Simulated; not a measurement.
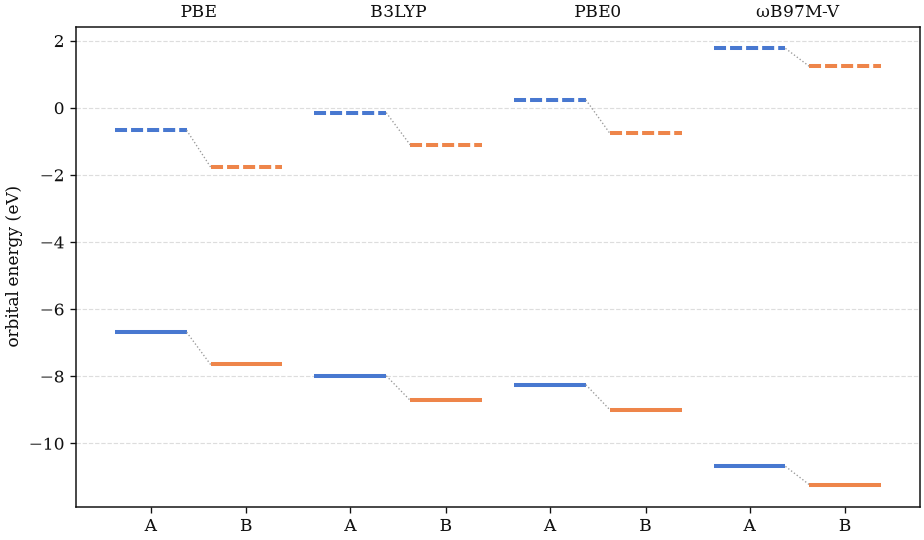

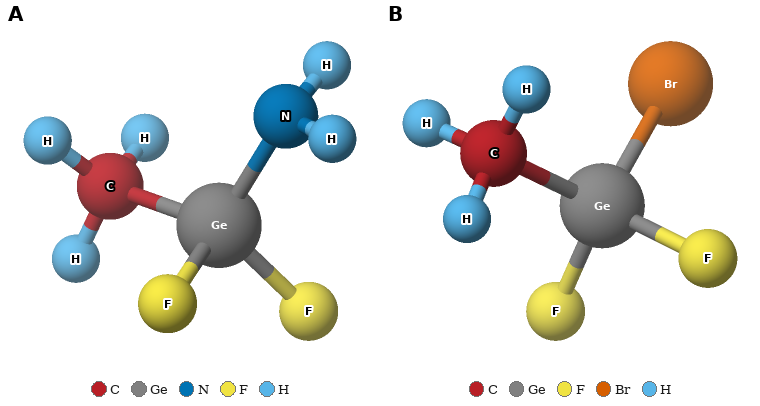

One change: A, CH₅F₂GeN (SMILES [CH3][Ge]([NH2])([F])[F]), becomes B, CH₃BrF₂Ge (SMILES [CH3][Ge]([F])([F])[Br]). NH₂ on Ge is replaced by Br. HOMO (solid) and LUMO (dashed) computed in def2-TZVPP at PBE0-D4/def2-TZVP geometries, both minima by their frequencies, gas phase. Empty levels above zero depend strongly on the basis.

Question: What does the change do to HOMO and LUMO?

Answer: PBE: the HOMO falls by 0.96 eV, the LUMO falls by 1.10 eV, and the separation goes from 6.02 to 5.89 eV. B3LYP: the HOMO falls by 0.73 eV, the LUMO falls by 0.96 eV, and the separation goes from 7.84 to 7.61 eV. PBE0: the HOMO falls by 0.74 eV, the LUMO falls by 1.00 eV, and the separation goes from 8.49 to 8.24 eV. ωB97M-V: the HOMO falls by 0.55 eV, the LUMO falls by 0.54 eV, and the separation goes from 12.46 to 12.47 eV.

Question: Do the functionals agree on the effect?

Answer: They agree on the direction for both levels; the HOMO shift lies between −0.96 and −0.55 eV and the LUMO shift between −1.10 and −0.54 eV, while the separations themselves differ by up to 6.6 eV between functionals.
